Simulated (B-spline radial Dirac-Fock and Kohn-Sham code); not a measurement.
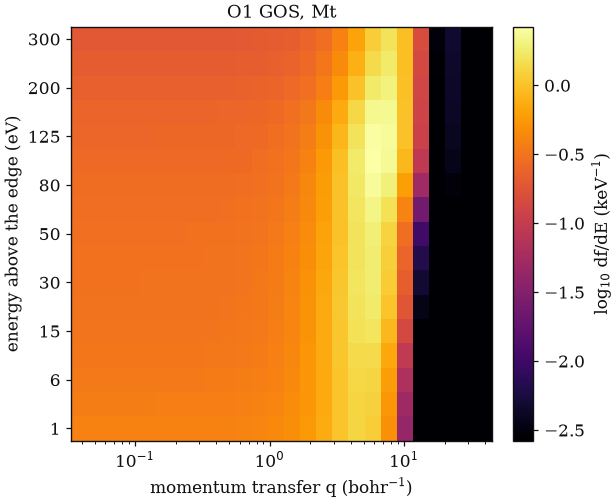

The generalised oscillator strength of one subshell against momentum transfer and energy above the edge (a Bethe surface; one row an energy, not to scale). Species: neutral Mt, O1 (5s) edge at 682.0 eV (a computed orbital energy). Method: first Born approximation, a Dirac–Hartree–Slater potential with a Latter tail, continuum alone (no white lines) (computed with a B-spline radial code).

Summarise the result.

At 250 eV above the edge the optical limit (small q) is 0.205 keV⁻¹; the strength rises to 1.76 keV⁻¹ at q ≈ 7.6 bohr⁻¹ (the Bethe ridge) and has dropped to half near q ≈ 10 bohr⁻¹. At 20 eV above the edge the optical limit is 0.308 keV⁻¹.
